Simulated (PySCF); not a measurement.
## A study: CBrF3, SMILES `FC(F)(F)Br`

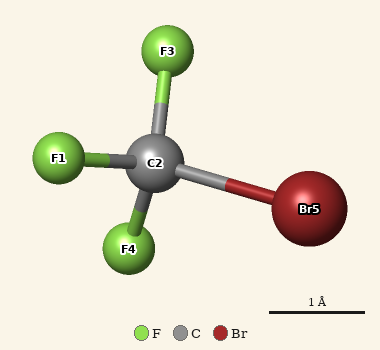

The molecule, with its atoms numbered as below. No frequency check shows the geometry to be a minimum.

Cartesian coordinates (Å):

```
F1      -1.2712   -1.2113   -0.2587
C2      -0.8186   -0.0000    0.0000
F3      -1.2712    0.3816    1.1783
F4      -1.2712    0.8297   -0.9197
Br5      1.1210    0.0000    0.0000
```

Part 1: Bonding charge

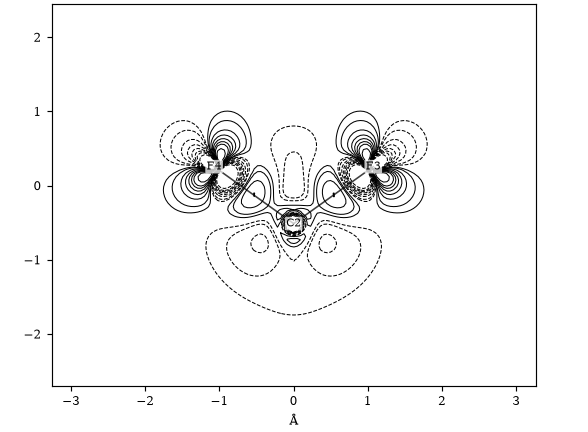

Deformation density (molecule less spherical, spin-averaged free atoms) in the plane of C2, F3 and F4; contours at ±0.05 to ±0.8 e/Å³; solid lines: gain, dashed lines: loss.

PySCF calculation, TPSS/6-311G**, gas phase; geometry: GFN2-xTB.

**How much density has each bond in this plane gained at its critical point, relative to the free atoms?**

C2–F3 and C2–F4: +0.13 e/Å³ at the bond critical point (bond length 1.32 Å, Mayer order 1.1). In all, 1.1 electrons gather in the regions of gain relative to the promolecule. A small or negative value marks a very polar bond, one between electron-rich atoms, whose free-atom densities already overlap strongly, a long bond to a heavier atom, or a closed-shell contact such as a hydrogen bond.

**Where do the Hirshfeld charges lie?**

The highest Hirshfeld charge is on C2 (+0.25 e), the lowest on F1, F3 and F4 (−0.07 e).

```json
{"atom": "F1", "charge (e)": "−0.07"}
{"atom": "C2", "charge (e)": "+0.25"}
{"atom": "F3", "charge (e)": "−0.07"}
{"atom": "F4", "charge (e)": "−0.07"}
{"atom": "Br5", "charge (e)": "−0.06"}
```

Part 2: Bond critical points

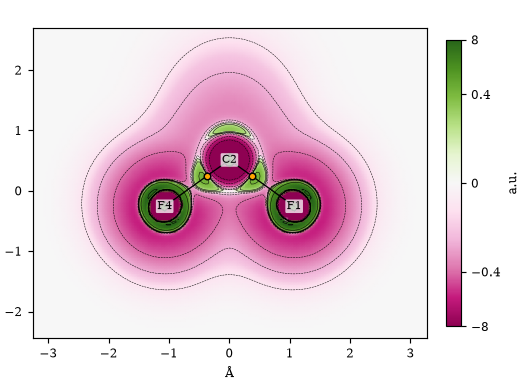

Negative Laplacian of the density (−∇²ρ) in the plane of F1, C2 and F4 (green positive, pink negative, colour scale in a.u., logarithmic beyond ±0.04), with bond paths and bond critical points (dots).

**At which bond critical points in this plane is charge locally concentrated, and at which depleted?**

Concentrated (∇²ρ < 0): F1–C2 and C2–F4 (−0.22 a.u.). At none is it depleted.

**Where along F1–C2 does the critical point lie?**

0.87 Å from F1 and 0.45 Å from C2.

Part 3: Electrostatic potential

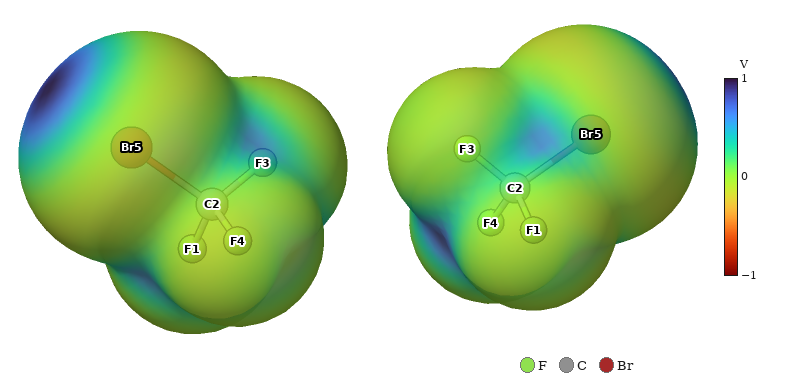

Electrostatic potential on the surface of electron density 0.001 a.u. (back view left, front view right).

**Where are the extremes of the potential on the surface?**

Highest: 0.99 V, 2.0 Å from Br5. Further maxima include 0.64 V, near F3 (1.84 Å), F1 (1.91 Å) and C2 (1.97 Å), and at like points elsewhere. Lowest: −0.15 V, 2.2 Å from Br5, and at like points elsewhere. Further minima include −0.12 V, 1.6 Å from F3, and at like points elsewhere. The surface is sampled at points, so like sites can differ by a few per cent and only the strongest of them is named.

**Does Br5 carry a σ-hole?**

Yes: a local maximum of +0.99 V lies on the extension of the C2–Br5 bond.

**What volume does the surface enclose, and what is the dipole moment?**

About 84 Å³; the dipole moment is 0.1 D.

Part 4: Excited states

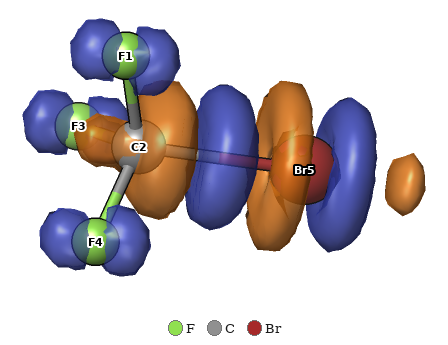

Unrelaxed difference density of T₃ less the ground state (full linear response triplet states), ±0.04 e/Å³; orange: gain, blue: loss.

PySCF calculation, M06-2X/aug-cc-pVDZ, gas phase; geometry: GFN2-xTB.

**How does the charge move on excitation?**

0.46 e is displaced in all, of which about 0.1 e passes between atoms: F1, F3 and F4 (0.05 e each) lose electrons and C2 (0.12 e) gains them. The state: 7.41 eV (167 nm), spin-forbidden from the singlet ground state; the leading pair carries 99 %; hole on Br5 (54 %), C2 (20 %) and F1, F3 and F4 (9 % each), electron on Br5 (56 %) and C2 (32 %); their centroids lie 0.3 Å apart.

Part 5: In an electric field

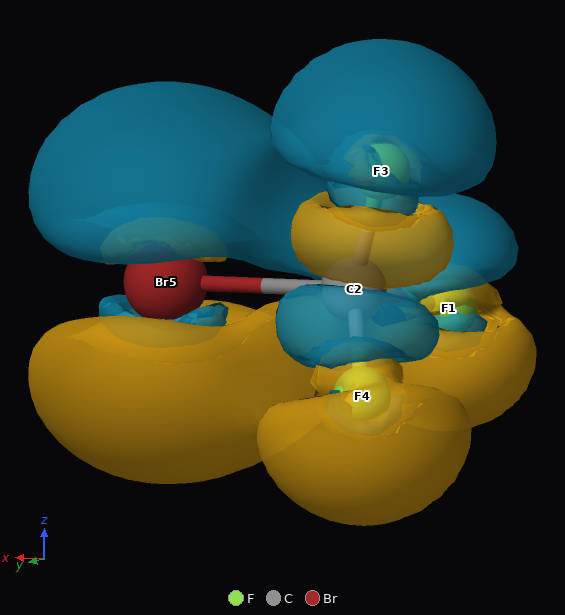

Change of the electron density in a uniform field of 0.21 V/Å, surfaces at ±0.0008 e/Å³ (yellow: gain, teal: loss).

Method: LDA (SVWN)/def2-TZVP; geometry: GFN2-xTB; program: PySCF. A basis without diffuse functions makes polarisabilities too small.

**Along which Cartesian direction does the field point?**

Along +z: electrons gather on the −z side, against the field.

**How large is the response?**

The induced dipole is 0.31 D (along the field); α along this axis, from the fields in both directions, is 30 bohr³ (4.5 Å³).

**Which atoms gain and lose the most charge?**

Electrons gather most on F4 (Hirshfeld charge changes by −0.006 e) and leave F3 most (+0.008 e); 0.032 electrons are displaced in all.

Part 6: Stretching a bond

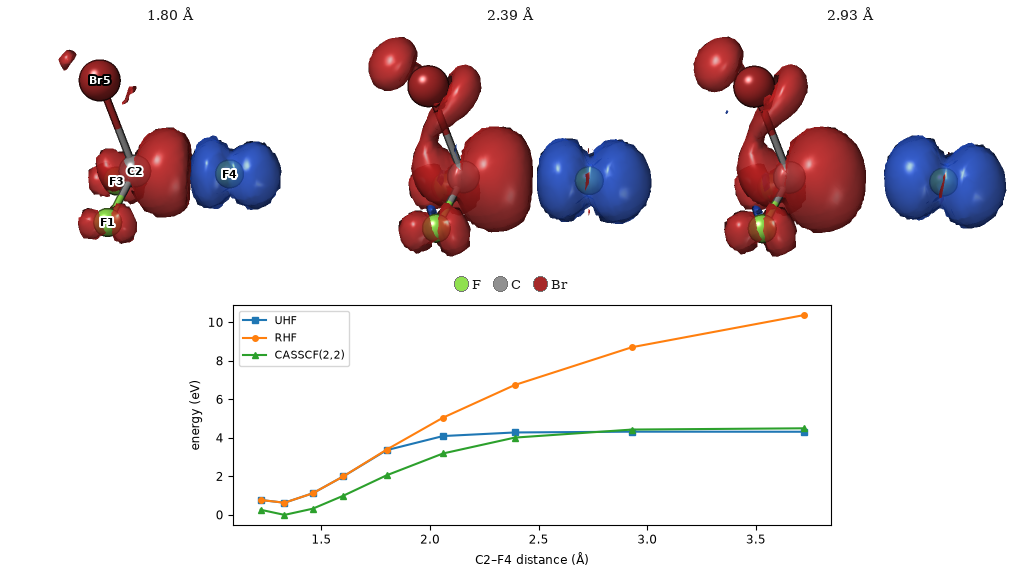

Rigid stretch of the C2–F4 bond. Broken-symmetry UHF spin density at ±0.03 e/Å³ (blue: α, red: β). Below: energies along the scan, from the lowest point of the three curves.

Level of theory: def2-SVP basis (PySCF), at a geometry from GFN2-xTB.

**How does the broken-symmetry solution share the spin, and how far is it from a pure singlet?**

At 2.93 Å excess α spin lies mostly on F4 and excess β on C2; the two could be swapped at no cost. ⟨S²⟩ is 0.17 at 1.80 Å, 0.94 at 2.39 Å and 1.00 at 2.93 Å, against 0 for a pure singlet and 1 for an equal mix of singlet and triplet.

**Where does the UHF solution part from RHF?**

Between 1.60 Å (⟨S²⟩ = 0, the two coincide) and 1.80 Å (⟨S²⟩ = 0.17); at 3.72 Å ⟨S²⟩ is 1.01 and UHF lies 6.1 eV below RHF.

**How much energy does the stretch cost?**

By CASSCF, 4.5 eV from the lowest point of the scan (1.33 Å) to 3.72 Å; RHF gives 9.7 eV from its own lowest point. The fragments aren't relaxed and dynamic correlation is missing, so this isn't a bond dissociation energy.

The PySCF runs shown took 16 s, 14 min, 29 s and 4.2 min on 1 thread of AMD EPYC 7R43 64-Core Processor (Zen 3), with other jobs on the host.
